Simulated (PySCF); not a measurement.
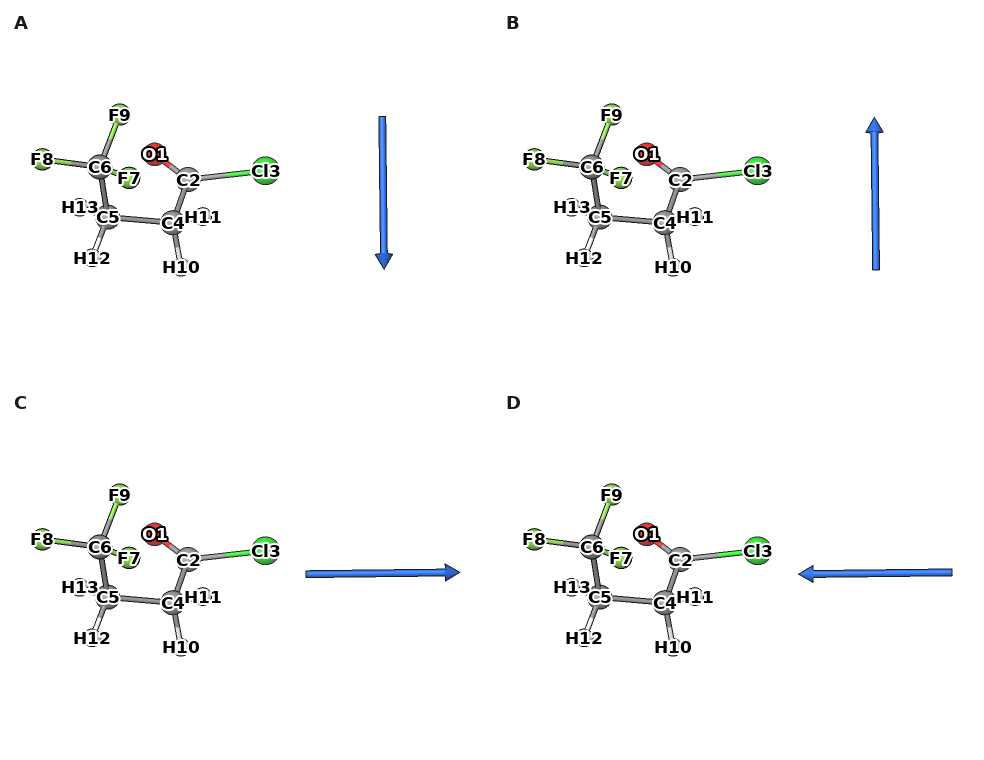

The same molecule four times, each with an arrow. The computed structure is the end point of a GFN2-xTB optimisation. No frequency run is at hand to confirm it as a minimum. Level of theory: PBE0/pcSseg-1, gas phase (PySCF 2.14.0).

**Which arrow points along the dipole moment, from the negative to the positive end?**

A. The dipole moment is 3.31 D; it points from the side of F9 to the side of H10, H12 (the outermost atoms at the two ends).

Run time: the PBE0/pcSseg-1 NMR shielding run behind this (13 atoms in its input) took 67 s of wall time on one thread (processor not recorded).
